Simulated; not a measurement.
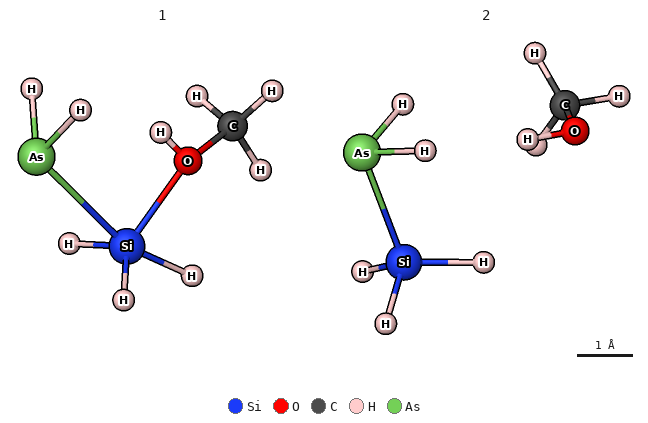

Two geometries of CH9AsOSi (started from a transition state, displaced along its imaginary mode), drawn at one scale. One is the start of a relaxation, the other its converged end. Style: ball-and-stick. Shown at a tilt.

Computed with RKS PBE0-D4/def2-TZVP. Settings: force threshold 0.005 eV/Å; at most 200 steps.

**Which of the two is the end point?**

Structure 2 is the relaxed one. The energy falls by 2.576 eV in 52 accepted moves (63 points after the start). Largest force component: 12 eV/Å at the start, 0.0043 eV/Å at the end. The line search rejected the trial steps at points 12, 21, 25, 28, 32, 35, 38, 46 and more of the run, counted from 0. The largest move after the best rigid fit is that of an H atom, 1.49 Å. By element the largest moves are H 1.49 Å, O 1.29 Å, Si 0.92 Å, C 0.41 Å, As 0.24 Å. Some distances before and after: O–Si 1.935 → 3.951 Å, As–Si 2.715 → 2.370 Å, H–O 0.786 → 0.961 Å, H–Si 1.546 → 1.485 Å. Bonds break, among them: O–Si (1.94 → 3.95 Å). Among the angles between lasting bonds that change: H–Si–As 162.6° → 113.4°, H–Si–As 84.8° → 107.4°, H–Si–As 89.5° → 107.6°.

The PBE0-D4/def2-TZVP run behind this (13 atoms in its input) needed 2.1 min of wall time on 8 threads of Arm Neoverse V2. Launch command: `dft run in.yaml --threads 8 --pin off --events-out ev --progress --plain --max-ram 19148MiB`. The host was shared, and the program was a development build.
